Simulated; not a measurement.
# Geometry relaxation, with input and output: Yb5CeAu10Si9 (part 1 of 4)

System: Yb5CeAu10Si9 (defect cell, 25 atoms in the cell).
Method: DFT PBEsol, scalar-relativistic, plane waves, PAW.

The run did not end well. It belongs to a series of runs on one base structure; here: Ce_Si, charge +0, atoms relaxed at the host's cell. Figures and captions count atoms from 1; the log counts them from 0 in places.

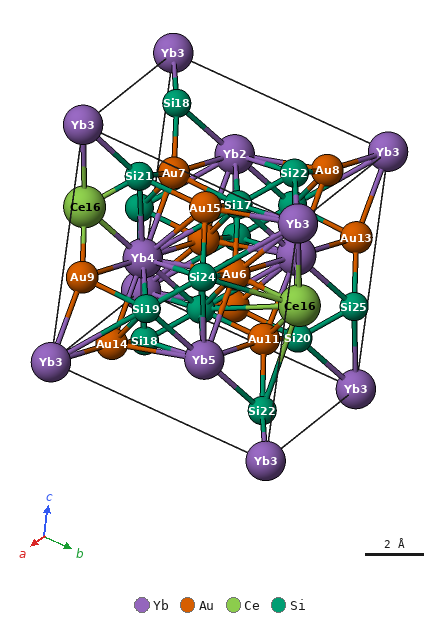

*The input geometry (ball-and-stick view of the cell of the calculation, seen slightly off an axis; atoms are numbered from 1 in the order of the input). An atom can appear more than once, as a periodic image.*

## What the run reported

```tsv
quantity	value
outcome	stopped at the time limit
hardware	8 threads of Arm Neoverse V1, 24 GiB of memory available, shared host
wall time	43 min (CPU time 5.7 h)
peak memory	5 GiB
```

## Diagnosis

The run was cut off by its time limit, so the output is incomplete. The electronic state found may not be the lowest one. Warnings of the run: some starting moments were not kept.

## The input
```yaml
crystal:
  lattice:
    - [-6.376202615, -2.1254008717, -5.0084939494]
    - [2.1254008717, -6.376202615, 5.0084939494]
    - [-2.1254008717, 6.376202615, 5.0084939494]
  atoms:
    - { symbol: Yb, position: [0.4, 0.8, 0.6] }
    - { symbol: Yb, position: [0.2, 0.4, 0.8] }
    - { symbol: Yb, position: [0.0, 0.0, 0.0] }
    - { symbol: Yb, position: [0.6, 0.2, 0.4] }
    - { symbol: Yb, position: [0.8, 0.6, 0.2] }
    - { symbol: Au, position: [0.702864082, 0.6468628904, 0.5497694335] }
    - { symbol: Au, position: [0.5, 0.25, 0.75] }
    - { symbol: Au, position: [0.3, 0.85, 0.95] }
    - { symbol: Au, position: [0.9061286181, 0.0535855078, 0.3519437778] }
    - { symbol: Au, position: [0.1, 0.45, 0.15] }
    - { symbol: Au, position: [0.5014814272, 0.7434273082, 0.255231048] }
    - { symbol: Au, position: [0.3, 0.35, 0.45] }
    - { symbol: Au, position: [0.1011957993, 0.9476872139, 0.6473337877] }
    - { symbol: Au, position: [0.7, 0.15, 0.05] }
    - { symbol: Au, position: [0.9, 0.55, 0.85] }
    - { symbol: Ce, position: [0.7999299861, 0.9846838044, 0.5876559368], spin: 1.0 }
    - { symbol: Si, position: [0.6, 0.5861974931, 0.7861974931] }
    - { symbol: Si, position: [0.4, 0.1861974931, 0.9861974931] }
    - { symbol: Si, position: [0.0, 0.3861974931, 0.3861974931] }
    - { symbol: Si, position: [0.2, 0.7861974931, 0.1861974931] }
    - { symbol: Si, position: [0.7971389662, 0.2049938195, 0.8070810258] }
    - { symbol: Si, position: [0.6, 0.8138025069, 0.0138025069] }
    - { symbol: Si, position: [0.4, 0.4138025069, 0.2138025069] }
    - { symbol: Si, position: [0.0, 0.6138025069, 0.6138025069] }
    - { symbol: Si, position: [0.2, 0.0138025069, 0.4138025069] }
basis:
  ecutwfc: 420
  xc_grid: 2
kpoints:
  mp_grid: { grid: [3, 3, 3], shift: [0.0, 0.0, 0.0] }
hamiltonian:
  xc: pbesol
scf:
  occupations: { method: gaussian, width: 0.05 }
  lower_state_search: "off"
output:
  forces: true
  stress: false
  eigenvalues: true
  populations: true
  hubbard: { sites: [{ species: Ce, l: f }] }
  write_density: true
  write_potential: true
  elf: true
  volumetric_format: npy
magnetization:
  spin_polarized: true
relax:
  adjacent_minimum: "off"
  f_tol: 0.03
  max_steps: 40
checkpoint:
  read: start.run
  write: ck
  compress: false
  write_wavefunctions: false
  write_every: 100000
```

Command:
```bash
dft run input.yaml --threads 8 --pin off --max-ram 14336MiB --backend cpu --events-out ev --progress --plain --runs-dir out
```

## Log
```
Yb: projections on atomic orbitals take those of the free atom [Kr 4d10] 4f14 5s2 5p6 5d0 6s2, of charge +0.00 (hamiltonian.pseudopotentials.projection_atoms); the dataset's partial waves leave at most 1.5e-4 of an orbital's norm unspanned inside its sphere
Ce: projections on atomic orbitals take those of the free atom [Kr 4d10] 4f1 5s2 5p6 5d1 6s2, of charge +0.00 (hamiltonian.pseudopotentials.projection_atoms); the dataset's partial waves leave at most 1.4e-5 of an orbital's norm unspanned inside its sphere
Engine: dft, aarch64-unknown-linux-gnu
Pseudopotentials: kind: paw
Pseudopotential: Yb, paw, valence charge 24, recommended cutoff 420 eV (normal), Yb.paw
Pseudopotential: Au, paw, valence charge 19, recommended cutoff 420 eV (normal), Au.paw
Pseudopotential: Ce, paw, valence charge 12, recommended cutoff 420 eV (normal), Ce.paw
Pseudopotential: Si, paw, valence charge 4, recommended cutoff 420 eV (normal), Si.paw
Functional definition: PBEsol
  exchange = pbesol_x
  correlation = pbesol_c
Crystal: 25 atoms, lattice volume = 452.500 Å³
Basis set: ecut = 420 eV, 8833 PW (Γ), exchange–correlation on 120×120×120 points (8 copies of the dense FFT grid, shifted against one another)
Bands: 216, of which v1, the nominal top of the filled ones, is band 179 counted from 1 (178 counted from 0)
Symmetry: 1 space group operations
Space group: P1 (ITA 1), of the structure as read, at distance tolerance 7.7e-5 Å
Magnetic group: BNS 1.1 (UNI 1), of the structure as read, at distance tolerance 7.7e-5 Å
k-points: 14 of 27 (time reversal used)
Non-local potential: Yb, projectors of the file, l = 0: 3, l = 1: 2, l = 2: 2, l = 3: 3
Non-local potential: Au, projectors of the file, l = 0: 3, l = 1: 2, l = 2: 2, l = 3: 1
Non-local potential: Ce, projectors of the file, l = 0: 3, l = 1: 2, l = 2: 2, l = 3: 3
Non-local potential: Si, projectors of the file, l = 0: 2, l = 1: 2, l = 2: 2
PAW form: soft (Blöchl's): semilocal exchange-correlation on the pseudo side does not see the compensation charge
PAW frozen core: Yb, regenerated for the run's functional, and the local potential with it (the file was generated under x = pbe(κ = 0.804, μ = 0.2195149727645171), c = pbe(β = 0.06672455060314922))
PAW frozen core: Au, regenerated for the run's functional, and the local potential with it (the file was generated under x = pbe(κ = 0.804, μ = 0.2195149727645171), c = pbe(β = 0.06672455060314922))
PAW frozen core: Ce, regenerated for the run's functional, and the local potential with it (the file was generated under x = pbe(κ = 0.804, μ = 0.2195149727645171), c = pbe(β = 0.06672455060314922))
PAW frozen core: Si, regenerated for the run's functional, and the local potential with it (the file was generated under x = pbe(κ = 0.804, μ = 0.2195149727645171), c = pbe(β = 0.06672455060314922))
PAW one-centre angular grid: Yb, 590 points (default); XC on 64 Gauss nodes
PAW one-centre angular grid: Au, 590 points (default); XC on 64 Gauss nodes
PAW one-centre angular grid: Ce, 590 points (default); XC on 64 Gauss nodes
PAW one-centre angular grid: Si, 110 points (default); XC on 64 Gauss nodes
Initial density: read from a saved state, or passed on in memory by an earlier SCF of this step, an earlier step, the calling program or the single point that the run made first
Stability of the state it starts from, as read at its close in the collinear treatment: not read negative (Ritz values of 1 − χ₀K, real part plus size of imaginary part, from 0.66 to 0.75, by its mixing steps under no symmetry); its run was given moments
Starting moments: Σ|m| = 1 μB on 1 of 25 sites; this step starts from the density that it was given
Initial wavefunctions: pseudopotential atomic-orbital guess
Functional: x = pbesol(κ = 0.804, μ = 0.12345679012345678), c = pbesol(β = 0.046)
iter 1 solved again at ethr=5.21e-4 eV; its pass at ethr=3.10e-3 eV (dr2=1.87e0 eV) is discarded
SCF iter   1: F=—  HF=-210540.251256 eV  |F-HF|=—  |Δ(HF+E_count)|=         —  Δρ=1.14e-2 (↑9.86e-3 ↓1.14e-2)  dr2=1.88e0  dr2_m=1.17e-1  M=0.282 μB ∫|m|=0.445 μB  β_m=0.30  ethr=5.21e-4  ⟨swp⟩=2.8  Hψ=34591  notcnv=0
preconditioner: auto → Kerker (q_TF=auto, 2.624 Å⁻¹)  [metal: Δε(μ)=0.024 eV  Ē_g=8.935 eV  σ=0.050 eV  W_gap=0.26  n_scr=136 (ndim 8)  ℏωp=28.5 eV  f_vac=0.000  D(μ)=7.53/eV (n_scr^D=42)]
spin=Collinear: Kerker preconditioning applied to the charge; magnetization (m = ρ↑ − ρ↓) channel mixes plain (no charge-response kernel on spin).
SCF iter   2: F=—  HF=-210540.806743 eV  |F-HF|=—  |Δ(HF+E_count)|=   5.55e-1  Δρ=6.19e-2 (↑4.50e-2 ↓6.19e-2)  dr2=6.38e1  dr2_m=8.67e-1  M=1.371 μB ∫|m|=1.471 μB  β_m=0.08  ethr=5.21e-4  ⟨swp⟩=5.6  Hψ=11460  notcnv=0  defer=6  recentre
SCF iter   3: F=—  HF=-210540.224071 eV  |F-HF|=—  |Δ(HF+E_count)|=   5.83e-1  Δρ=1.04e-2 (↑9.23e-3 ↓1.04e-2)  dr2=1.61e0  dr2_m=1.01e-1  M=0.271 μB ∫|m|=0.428 μB  β_m=0.04  ethr=5.21e-4  ⟨swp⟩=3.6  Hψ=12443  notcnv=0  defer=699
SCF iter   4: F=—  HF=-210540.175501 eV  |F-HF|=—  |Δ(HF+E_count)|=   4.86e-2  Δρ=8.97e-3 (↑7.90e-3 ↓8.97e-3)  dr2=1.16e0  dr2_m=8.58e-2  M=0.266 μB ∫|m|=0.418 μB  β_m=0.03  ethr=4.49e-4  ⟨swp⟩=2.1  Hψ=8003  notcnv=0  defer=699
SCF iter   5: F=—  HF=-210540.122891 eV  |F-HF|=—  |Δ(HF+E_count)|=   5.26e-2  Δρ=6.47e-3 (↑5.70e-3 ↓6.47e-3)  dr2=5.49e-1  dr2_m=5.74e-2  M=0.256 μB ∫|m|=0.402 μB  β_m=0.07  ethr=3.23e-4  ⟨swp⟩=3.3  Hψ=5940  notcnv=0  defer=699
SCF iter   6: F=—  HF=-210540.211298 eV  |F-HF|=—  |Δ(HF+E_count)|=   8.84e-2  Δρ=3.00e-2 (↑1.95e-2 ↓3.00e-2)  dr2=1.34e1  dr2_m=1.25e-1  M=0.476 μB ∫|m|=0.576 μB  β_m=0.03  ethr=1.53e-4  ⟨swp⟩=3.5  Hψ=10520  notcnv=0  defer=739  recentre
SCF iter   7: F=—  HF=-210540.107119 eV  |F-HF|=—  |Δ(HF+E_count)|=   1.04e-1  Δρ=5.98e-3 (↑5.14e-3 ↓5.98e-3)  dr2=5.31e-1  dr2_m=2.44e-2  M=0.206 μB ∫|m|=0.322 μB  β_m=0.08  ethr=1.53e-4  ⟨swp⟩=3.4  Hψ=10672  notcnv=0  defer=751
SCF iter   8: F=—  HF=-210540.086422 eV  |F-HF|=—  |Δ(HF+E_count)|=   2.07e-2  Δρ=6.52e-3 (↑6.52e-3 ↓6.42e-3)  dr2=1.07e0  dr2_m=8.14e-4  M=0.025 μB ∫|m|=0.107 μB  β_m=0.08  ethr=1.48e-4  ⟨swp⟩=3.5  Hψ=10362  notcnv=0  defer=744
SCF iter   9: F=—  HF=-210540.073666 eV  |F-HF|=—  |Δ(HF+E_count)|=   1.28e-2  Δρ=4.94e-3 (↑4.88e-3 ↓4.94e-3)  dr2=5.90e-1  dr2_m=8.78e-4  M=0.015 μB ∫|m|=0.098 μB  β_m=0.29  ethr=1.48e-4  ⟨swp⟩=2.4  Hψ=6867  notcnv=0  defer=744
SCF iter  10: F=—  HF=-210540.053553 eV  |F-HF|=—  |Δ(HF+E_count)|=   2.01e-2  Δρ=1.95e-3 (↑1.86e-3 ↓1.95e-3)  dr2=6.28e-2  dr2_m=4.95e-4  M=0.021 μB ∫|m|=0.070 μB  β_m=0.35  ethr=1.48e-4  ⟨swp⟩=3.6  Hψ=8478  notcnv=0  defer=744
SCF iter  11: F=—  HF=-210540.053672 eV  |F-HF|=—  |Δ(HF+E_count)|=   1.18e-4  Δρ=1.70e-3 (↑1.59e-3 ↓1.70e-3)  dr2=5.13e-2  dr2_m=3.83e-4  M=0.023 μB ∫|m|=0.061 μB  β_m=0.30  ethr=1.75e-5  ⟨swp⟩=2.0  Hψ=9247  notcnv=0  defer=744
SCF iter  12: F=—  HF=-210540.055478 eV  |F-HF|=—  |Δ(HF+E_count)|=   1.81e-3  Δρ=1.96e-3 (↑1.96e-3 ↓1.95e-3)  dr2=7.34e-2  dr2_m=2.31e-4  M=0.017 μB ∫|m|=0.046 μB  β_m=0.20  ethr=1.43e-5  ⟨swp⟩=2.1  Hψ=7048  notcnv=0  defer=744
SCF iter  13: F=—  HF=-210540.050932 eV  |F-HF|=—  |Δ(HF+E_count)|=   4.55e-3  Δρ=7.71e-4 (↑7.69e-4 ↓7.71e-4)  dr2=1.15e-2  dr2_m=1.24e-4  M=0.009 μB ∫|m|=0.036 μB  β_m=0.31  ethr=1.43e-5  ⟨swp⟩=2.0  Hψ=6613  notcnv=0  defer=744
SCF iter  14: F=—  HF=-210540.053753 eV  |F-HF|=—  |Δ(HF+E_count)|=   2.82e-3  Δρ=1.70e-3 (↑1.70e-3 ↓1.54e-3)  dr2=4.98e-2  dr2_m=8.83e-5  M=0.009 μB ∫|m|=0.025 μB  β_m=0.20  ethr=3.20e-6  ⟨swp⟩=2.1  Hψ=10209  notcnv=0  defer=745  recentre
SCF iter  15: F=—  HF=-210540.050242 eV  |F-HF|=—  |Δ(HF+E_count)|=   3.51e-3  Δρ=3.13e-4 (↑2.01e-4 ↓3.13e-4)  dr2=1.08e-3  dr2_m=7.33e-5  M=0.004 μB ∫|m|=0.026 μB  β_m=0.32  ethr=3.20e-6  ⟨swp⟩=2.0  Hψ=9975  notcnv=0  defer=743
SCF iter  16: F=—  HF=-210540.050459 eV  |F-HF|=—  |Δ(HF+E_count)|=   2.17e-4  Δρ=5.84e-4 (↑5.79e-4 ↓5.84e-4)  dr2=6.32e-3  dr2_m=3.76e-5  M=0.003 μB ∫|m|=0.018 μB  β_m=0.32  ethr=3.02e-7  ⟨swp⟩=2.1  Hψ=9763  notcnv=0  defer=743
SCF iter  17: F=—  HF=-210540.050184 eV  |F-HF|=—  |Δ(HF+E_count)|=   2.74e-4  Δρ=2.40e-4 (↑2.40e-4 ↓2.25e-4)  dr2=8.38e-4  dr2_m=2.81e-5  M=0.003 μB ∫|m|=0.015 μB  β_m=0.37  ethr=3.02e-7  ⟨swp⟩=2.0  Hψ=9268  notcnv=0  defer=743
SCF iter  18: F=—  HF=-210540.050523 eV  |F-HF|=—  |Δ(HF+E_count)|=   3.39e-4  Δρ=5.81e-4 (↑5.81e-4 ↓5.56e-4)  dr2=6.26e-3  dr2_m=2.52e-5  M=0.003 μB ∫|m|=0.015 μB  β_m=0.24  ethr=2.34e-7  ⟨swp⟩=2.6  Hψ=9713  notcnv=0  defer=743  recentre
SCF iter  19: F=—  HF=-210540.050194 eV  |F-HF|=—  |Δ(HF+E_count)|=   3.29e-4  Δρ=2.13e-4 (↑2.13e-4 ↓1.95e-4)  dr2=7.03e-4  dr2_m=1.45e-5  M=0.002 μB ∫|m|=0.011 μB  β_m=0.21  ethr=2.34e-7  ⟨swp⟩=2.3  Hψ=9633  notcnv=0  defer=743
SCF iter  20: F=—  HF=-210540.050208 eV  |F-HF|=—  |Δ(HF+E_count)|=   1.39e-5  Δρ=1.74e-4 (↑1.74e-4 ↓1.54e-4)  dr2=5.01e-4  dr2_m=8.58e-6  M=0.003 μB ∫|m|=0.008 μB  β_m=0.17  ethr=1.96e-7  ⟨swp⟩=2.0  Hψ=7194  notcnv=0  defer=743
SCF iter  21: F=—  HF=-210540.050172 eV  |F-HF|=—  |Δ(HF+E_count)|=   3.61e-5  Δρ=3.21e-5 (↑2.73e-5 ↓3.21e-5)  dr2=1.10e-5  dr2_m=1.70e-6  M=0.001 μB ∫|m|=0.004 μB  β_m=0.40  ethr=1.40e-7  ⟨swp⟩=2.0  Hψ=6371  notcnv=0  defer=743
SCF iter  22: F=—  HF=-210540.050547 eV  |F-HF|=—  |Δ(HF+E_count)|=   3.76e-4  Δρ=6.10e-5 (↑6.10e-5 ↓5.36e-5)  dr2=7.40e-5  dr2_m=1.02e-6  M=0.001 μB ∫|m|=0.003 μB  β_m=0.40  ethr=3.08e-9  ⟨swp⟩=2.2  Hψ=10276  notcnv=0  defer=743
SCF iter  23: F=—  HF=-210540.050558 eV  |F-HF|=—  |Δ(HF+E_count)|=   1.03e-5  Δρ=9.47e-5 (↑9.36e-5 ↓9.47e-5)  dr2=1.71e-4  dr2_m=4.25e-7  M=0.000 μB ∫|m|=0.002 μB  β_m=0.26  ethr=3.08e-9  ⟨swp⟩=3.0  Hψ=10037  notcnv=0  defer=745  recentre
SCF iter  24: F=—  HF=-210540.050553 eV  |F-HF|=—  |Δ(HF+E_count)|=   4.89e-6  Δρ=7.20e-5 (↑5.23e-5 ↓7.20e-5)  dr2=7.39e-5  dr2_m=8.71e-7  M=0.000 μB ∫|m|=0.003 μB  β_m=0.21  ethr=3.08e-9  ⟨swp⟩=3.0  Hψ=10202  notcnv=0  defer=745
SCF iter  25: F=—  HF=-210540.050551 eV  |F-HF|=—  |Δ(HF+E_count)|=   1.39e-6  Δρ=3.35e-5 (↑2.38e-5 ↓3.35e-5)  dr2=1.40e-5  dr2_m=3.13e-7  M=0.000 μB ∫|m|=0.002 μB  β_m=0.20  ethr=3.08e-9  ⟨swp⟩=2.0  Hψ=9055  notcnv=0  defer=747
SCF iter  26: F=—  HF=-210540.050552 eV  |F-HF|=—  |Δ(HF+E_count)|=   5.85e-7  Δρ=3.52e-5 (↑3.52e-5 ↓2.98e-5)  dr2=1.97e-5  dr2_m=2.55e-7  M=0.000 μB ∫|m|=0.001 μB  β_m=0.15  ethr=3.08e-9  ⟨swp⟩=2.0  Hψ=7608  notcnv=0  defer=747
SCF iter  27: F=—  HF=-210540.050551 eV  |F-HF|=—  |Δ(HF+E_count)|=   9.49e-7  Δρ=1.51e-5 (↑1.37e-5 ↓1.51e-5)  dr2=3.15e-6  dr2_m=1.25e-7  M=0.000 μB ∫|m|=0.001 μB  β_m=0.13  ethr=3.08e-9  ⟨swp⟩=2.0  Hψ=8252  notcnv=0  defer=747
SCF iter  28: F=—  HF=-210540.050551 eV  |F-HF|=—  |Δ(HF+E_count)|=   2.45e-7  Δρ=8.41e-6 (↑8.41e-6 ↓8.17e-6)  dr2=7.54e-7  dr2_m=7.04e-8  M=0.000 μB ∫|m|=0.001 μB  β_m=0.15  ethr=8.80e-10  ⟨swp⟩=2.0  Hψ=7582  notcnv=0  defer=747
SCF iter  29: F=—  HF=-210540.050551 eV  |F-HF|=—  |Δ(HF+E_count)|=   6.92e-8  Δρ=7.79e-6 (↑7.70e-6 ↓7.79e-6)  dr2=9.33e-7  dr2_m=3.31e-8  M=0.000 μB ∫|m|=0.000 μB  β_m=0.13  ethr=2.11e-10  ⟨swp⟩=2.0  Hψ=8631  notcnv=0  defer=747
SCF iter  30: F=—  HF=-210540.050551 eV  |F-HF|=—  |Δ(HF+E_count)|=   5.10e-8  Δρ=5.20e-6 (↑4.91e-6 ↓5.20e-6)  dr2=2.86e-7  dr2_m=3.19e-8  M=0.000 μB ∫|m|=0.000 μB  β_m=0.25  ethr=2.11e-10  ⟨swp⟩=2.0  Hψ=6625  notcnv=0  defer=747
SCF iter  31: F=—  HF=-210540.050551 eV  |F-HF|=—  |Δ(HF+E_count)|=   4.46e-8  Δρ=6.31e-6 (↑6.16e-6 ↓6.31e-6)  dr2=7.44e-7  dr2_m=6.81e-9  M=0.000 μB ∫|m|=0.000 μB  β_m=0.20  ethr=7.99e-11  ⟨swp⟩=2.0  Hψ=9597  notcnv=0  defer=747  recentre
SCF iter  32: F=—  HF=-210540.050551 eV  |F-HF|=—  |Δ(HF+E_count)|=   3.03e-8  Δρ=6.09e-6 (↑6.09e-6 ↓5.44e-6)  dr2=5.65e-7  dr2_m=1.03e-8  M=0.000 μB ∫|m|=0.000 μB  β_m=0.17  ethr=7.99e-11  ⟨swp⟩=2.0  Hψ=9233  notcnv=0  defer=747
SCF iter  33: F=—  HF=-210540.050551 eV  |F-HF|=—  |Δ(HF+E_count)|=   8.56e-9  Δρ=2.71e-6 (↑2.10e-6 ↓2.71e-6)  dr2=1.11e-7  dr2_m=1.90e-9  M=-0.000 μB ∫|m|=0.000 μB  β_m=0.15  ethr=7.99e-11  ⟨swp⟩=2.0  Hψ=9310  notcnv=0  defer=747
iter 34 did not close the SCF: its close was put off for a magnetic moment that had not settled (scf_convergence_deferred on its scf_iter line)
SCF iter  34: F=-210540.050551 eV  HF=-210540.050551 eV  |F-HF|=5.41e-8  |Δ(HF+E_count)|=   2.79e-9  Δρ=1.54e-6 (↑1.54e-6 ↓1.53e-6)  dr2=6.72e-8  dr2_m=4.93e-10  M=-0.000 μB ∫|m|=0.000 μB  β_m=0.21  ethr=2.79e-11  ⟨swp⟩=16.1  Hψ=58445  notcnv=0
iter 35 did not close the SCF: its close was put off for a magnetic moment that had not settled (scf_convergence_deferred on its scf_iter line)
SCF iter  35: F=-210540.050551 eV  HF=-210540.050551 eV  |F-HF|=2.03e-8  |Δ(HF+E_count)|=   7.74e-9  Δρ=1.07e-6 (↑1.07e-6 ↓1.01e-6)  dr2=2.80e-8  dr2_m=5.15e-10  M=-0.000 μB ∫|m|=0.000 μB  β_m=0.32  ethr=1.88e-11  ⟨swp⟩=7.1  Hψ=40437  notcnv=0
SCF iter  36: F=-210540.050551 eV  HF=-210540.050551 eV  |F-HF|=4.67e-8  |Δ(HF+E_count)|=   2.39e-9  Δρ=1.77e-6 (↑1.50e-6 ↓1.77e-6)  dr2=5.29e-8  dr2_m=1.94e-10  M=-0.000 μB ∫|m|=0.000 μB  ethr=7.83e-12  ⟨swp⟩=6.9  Hψ=42118  notcnv=0
WARN: the starting moments were not kept: the SCF closed with an absolute magnetisation of 4.6e-5 μB, where they sum to 1 μB in size (1 site). That is at most 0.1 of that sum. Measured as dr2_m measures the in/out step, that magnetisation stands 5.3e-10 eV from none, at or under the dr2_threshold of 1.0e-7 eV: it is no larger than a step whose dr2_m would equal this threshold. The system may hold no moment; this SCF shows only that its start led to no more than that. This SCF took its magnetisation from a saved state (the deck's checkpoint.read, a session's seed or a resume), or from the single point or search that the run made first, and not from the starting moments. Where the run's atoms have moved since that state, how it is taken is a key of its own (checkpoint.density_extrapolation: follow_atoms, where typed, takes the whole of its magnetisation to them with its atoms, but for some exceptions; the density_extrapolation keyword of a session's seed is the same key). To be rid of a resumed run's state, run its deck in a fresh run directory. To be rid of the state of a single point that the run made first, give starting moments in the input or, where a deck that gives them still makes one, type scf.lower_state_search: off. To try another start, run it without that state.
SCF 1 converged in 36 iterations: F = -210540.050551 eV  dr2 = 5.29e-8
  greatest PAW one-centre occupation: 1.001 electrons in one spin orbital (limit 2), on the Au atom at site 7 (counted from 0), in its partial waves of l = 0
```
